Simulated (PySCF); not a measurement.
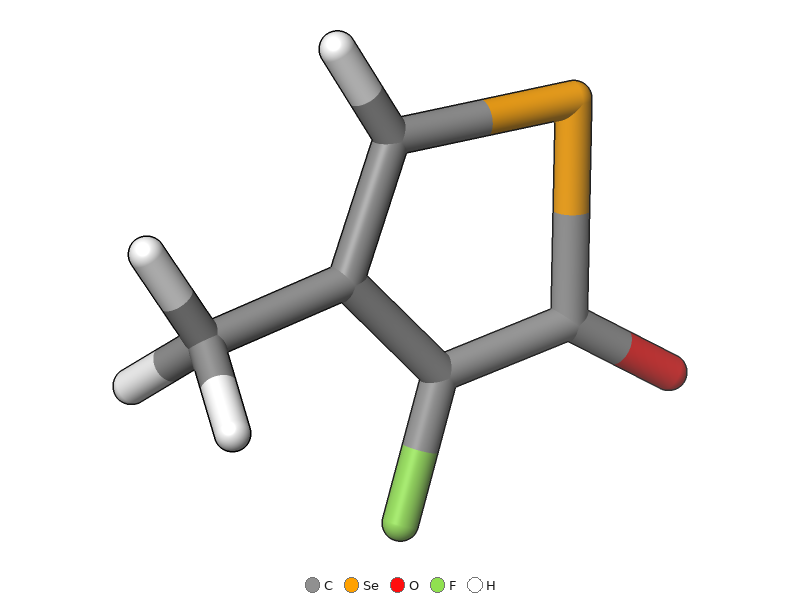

The species has charge −1 and is a spin singlet. The geometry was computed by an optimisation with GFN2-xTB. No frequency run is at hand to confirm it as a minimum. Method: ωB97X-D/def2-SVPD, gas phase (PySCF 2.14.0).

Q: Give the HOMO energy (Kohn–Sham orbital) at this level.

A: −2.28 eV.

Q: Estimate the mean static polarisability.

A: 103.2 bohr³.

The geometry is semi-empirical. Around Se such bond lengths and angles can be off by a tenth of an ångström or more and by several degrees, and values that hang on the shape move with them.

Timing: the TDDFT wB97X-D/def2-SVPD run behind this (12 atoms in its input) took 95 s of wall time on one thread (processor not recorded).
